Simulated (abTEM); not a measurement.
# Electron beams through AgI along [001]

AgI, cubic, space group Fm3̄m (No. 225); a = 6.182 Å. A parallel beam of 100 keV electrons enters along [001]; the intensities behind ever thicker crystals come from a multislice simulation (abTEM), averaged over 3 snapshots of vibrating atoms. Each diffracted beam stands for itself alone; its equivalents by symmetry are as strong.

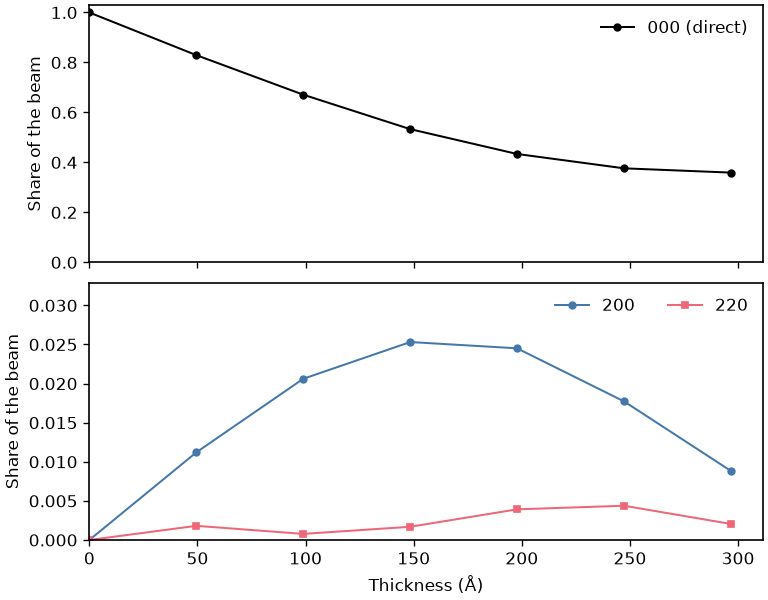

The direct beam weakens to 36 % at 297 Å without turning back within this range. The strongest diffracted beam, 200, reaches 2.5 % at 148 Å. Whether AgI takes this structure at room conditions isn't tested here.

The run (abTEM, diffraction pattern, AgI) took 67 s on 1 thread of Arm Neoverse V2, shared host.
